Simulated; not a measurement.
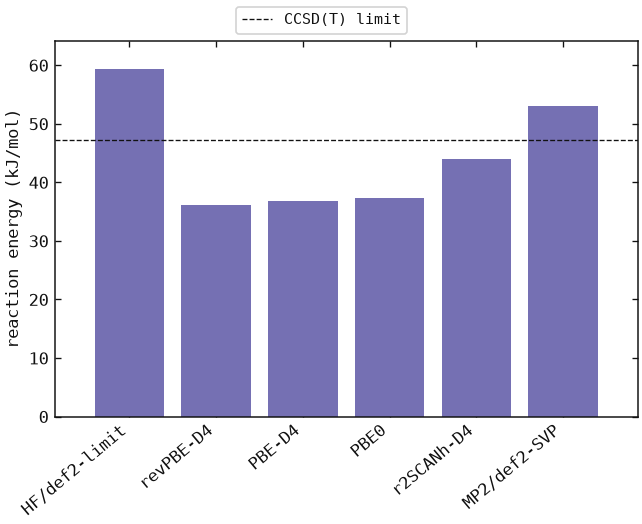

Electronic reaction energy of CH₃ClOSi (CO[Si]Cl) [singlet] + H₂S (S) → SiHSCl (S[Si]Cl) [singlet] + CH₄O (CO) (SMILES in brackets) at several levels (functionals in def2-TZVPP unless a basis is named), isolated molecules at PBE0-D4 triple-zeta geometries, minima by their frequencies, no zero-point or thermal terms. The line is frozen-core CCSD(T) at the basis limit (MP2 extrapolated from triple and quadruple zeta, plus CCSD(T) less MP2 in a smaller set). No dispersion term is added to PBE0. The distance of MP2/def2-SVP to the limit includes basis error. The limit lies 4.3 kJ/mol from CCSD(T)/def2-TZVPP, so the line itself is uncertain by a part of that.

> What range do the values span, the line included?

From 36.2 kJ/mol (revPBE-D4) to 59.4 kJ/mol (HF/def2-limit).

> Give the values.

```csv
level,kJ/mol,less CCSD(T) limit
HF/def2-limit,59.4,12.1
revPBE-D4,36.2,−11.1
PBE-D4,36.9,−10.4
PBE0,37.3,−9.9
r2SCANh-D4,44.0,−3.3
MP2/def2-SVP,53.1,5.9
CCSD(T) limit,47.2,0.0
```

Note: one conformer of each flexible molecule.
